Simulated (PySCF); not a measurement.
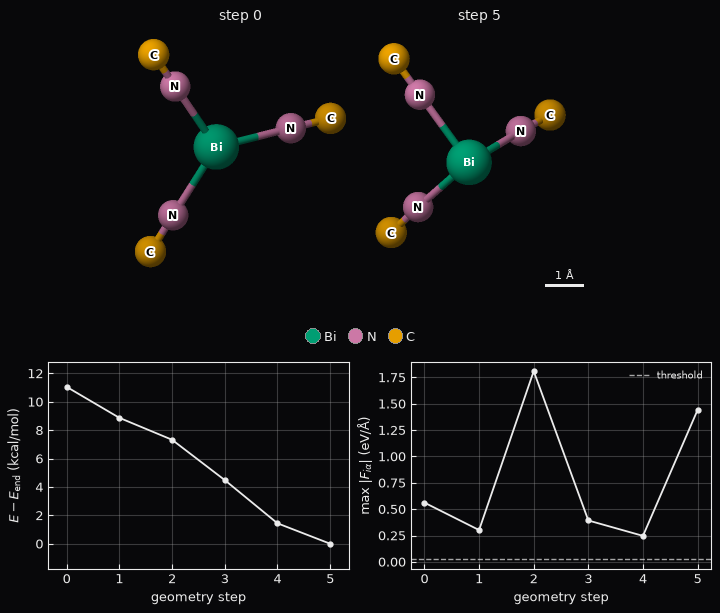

First and last geometry of a relaxation of C3BiN3 (charge +2), with the history of the run. Style: ball-and-stick. Shown at a tilt.

The start is a saddle point found before, displaced along its imaginary mode.

Computed with RKS r2SCAN, Bi def2-SVP with ECP60, N def2-SVP, C def2-SVP; non-relativistic Hamiltonian with scalar-relativistic core potentials; density fitting (PySCF 2.14.0). Set-up: symmetry kept (C3v).

What do the curves and the structures tell?

The run was cut off at its time limit before the relaxation converged, so the last structure is only a point on the way. The atom that moves furthest after the best rigid fit is the Bi atom (0.92 Å). Largest moves by element: Bi 0.92 Å, C 0.54 Å, N 0.29 Å. Near-neighbour distances that change, for instance: Bi–N 2.259 → 2.240 Å. Among the angles between lasting bonds that change: N–Bi–N 119.1° → 98.7°, Bi–N–C 179.5° → 177.3°. The energy falls by 11.1 kcal/mol in 5 geometry steps. The largest force component goes from 0.56 to 1.4 eV/Å.

The PySCF run behind this (7 atoms in its input) was stopped at its time limit after 12 min of wall time on 2 threads of Intel Xeon at 2.5 GHz (Skylake/Cascade Lake). The host was shared with other jobs.
